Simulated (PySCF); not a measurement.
Input file:

```
{"job": {"kind": "nmr", "xc": "PBE0", "basis": "pcSseg-1"}, "charge": 0, "multiplicity": 1}
C      2.456632     0.072764     0.656755
O      1.068567     0.364135     0.784758
C      0.219504    -0.415786     0.119999
O      0.578532    -1.357349    -0.554048
Si    -1.620585     0.038462     0.373375
O     -2.489859    -0.553600    -0.864928
O     -1.704309     1.649471     0.342419
H      2.960888     0.610963     1.455131
H      2.623036    -1.002700     0.745335
H      2.820742     0.407459    -0.316590
H     -2.107612    -0.510246     1.636139
H     -2.270602    -1.397833    -1.250807
H     -2.539321     2.094746     0.218959
```

Launched as:

```sh
OMP_NUM_THREADS=1 python probes_run.py task.json out
```

Geometry: GFN2-xTB.

Method: PBE0/pcSseg-1, SCF density, gas phase, non-relativistic in PySCF 2.14.0.

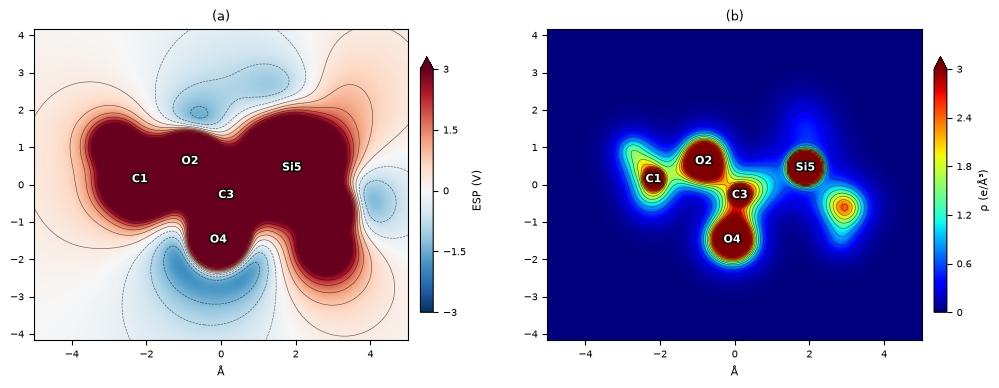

C₂H₆O₄Si (SMILES COC(=O)[SiH](O)O). (a) electrostatic potential; (b) electron density on the plane of atoms C1, O2 and C3.

What does the map show?

The plane passes through C, O and Si nuclei. C–O (1.21 Å): ρ is about 3.3 e/Å³ halfway. C–Si (1.91 Å): the density is about 0.96 e/Å³ at the midpoint. C–O (1.33 Å): the density is about 2.5 e/Å³ at the midpoint. Outside the dense part of the molecule the potential is most negative (−1.9 V) near O4.

Timing: the PBE0/pcSseg-1 NMR shielding run behind this (13 atoms in its input) took 19 s of wall time on one thread of Arm Neoverse V2, with a peak memory of 0.72 GiB. The host was shared, so the time is rough.
